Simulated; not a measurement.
# Band structure of puckered SnSe bilayer in an electric field

Puckered SnSe bilayer, with a = 4.498 Å and b = 4.175 Å in the plane. Computed with r²SCAN (a plane-wave cutoff of 500 eV and 10 × 10 × 1 k-points). The field stands at right angles to the layer. Each panel has its zero at its own valence-band top.

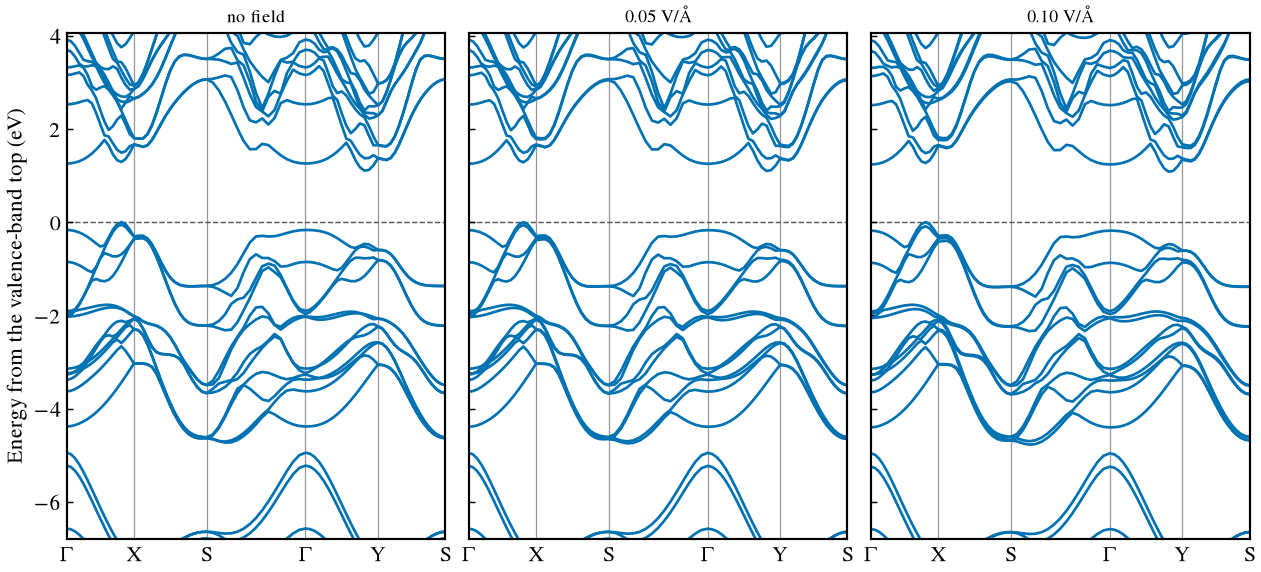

| field | gap on the path (eV) | smallest vertical gap (eV) | valence top | conduction bottom |
| --- | --- | --- | --- | --- |
| no field | 1.10 | 1.29 | between X and Γ (about 19 % of the way from X) | between Y and Γ (about 19 % of the way from Y) |
| 0.05 V/Å | 1.10 | 1.28 | between X and Γ (about 19 % of the way from X) | between Y and Γ (about 19 % of the way from Y) |
| 0.10 V/Å | 1.08 | 1.27 | between X and Γ (about 19 % of the way from X) | between Y and Γ (about 19 % of the way from Y) |

The gap on this path is largest with no field, 1.10 eV, and smallest with 0.10 V/Å, 1.08 eV. Spin–orbit coupling is left out.

What the underlying runs cost (r2SCAN-D4, SnSe, 8 atoms, k-mesh 10×10×1, cutoff 500 eV), all on 8 threads of Arm Neoverse N1, shared host:

| run | runs | wall time |
| --- | --- | --- |
| SCF, bands and DOS | 1 | 2.8 min |
| SCF and bands | 2 | 2.7 min each |
